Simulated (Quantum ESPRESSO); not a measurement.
# The band structure of GeI₂

A single layer of GeI₂ with a hexagonal cell, 3.5 Å from its lowest to its highest nuclei, with a = 4.297 Å in the plane. These bands were calculated in Quantum ESPRESSO with the PBE functional (a plane-wave cutoff of 1578 eV). Dots are the computed points. Zero is the top of the valence band.

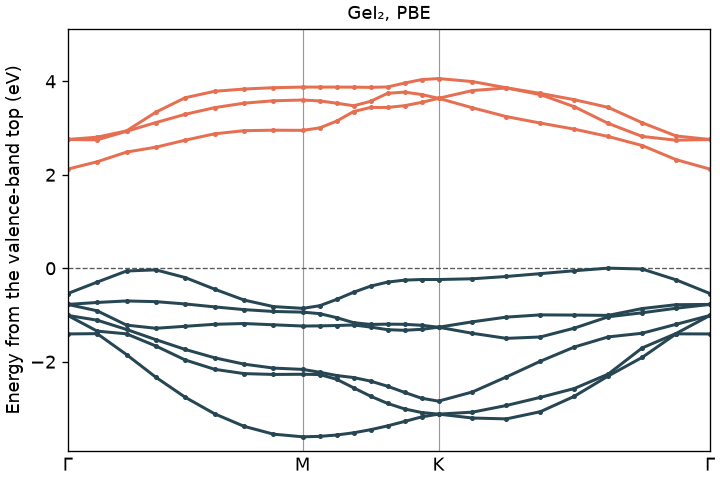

**Where on the path is the highest filled state?** Between Γ and K (about 38 % of the way from Γ).

**Where is the bottom of the conduction band?** At Γ.

**Is the gap on this path direct, and how large is it?** Indirect, 2.12 eV; the smallest vertical gap is 2.54 eV.

Gaps from PBE tend to fall short of measured ones, often by a third or more. Spin–orbit coupling is left out.

Measured cost of this study's runs, whether or not they are used above (Quantum ESPRESSO's pw.x, PBE, GeI2, 3 atoms, cutoff 116 Ry), all on 8 MPI ranks of Arm Neoverse V1, shared host:

| run | k-mesh | wall time |
| --- | --- | --- |
| SCF | 9×9×1 | 59 s |
| bands at fixed density | – | 26 s |

Each time is that of one step. Some steps read the files of earlier runs, which need not all be listed here.

[This study's Quantum ESPRESSO runs used version 7.5.]
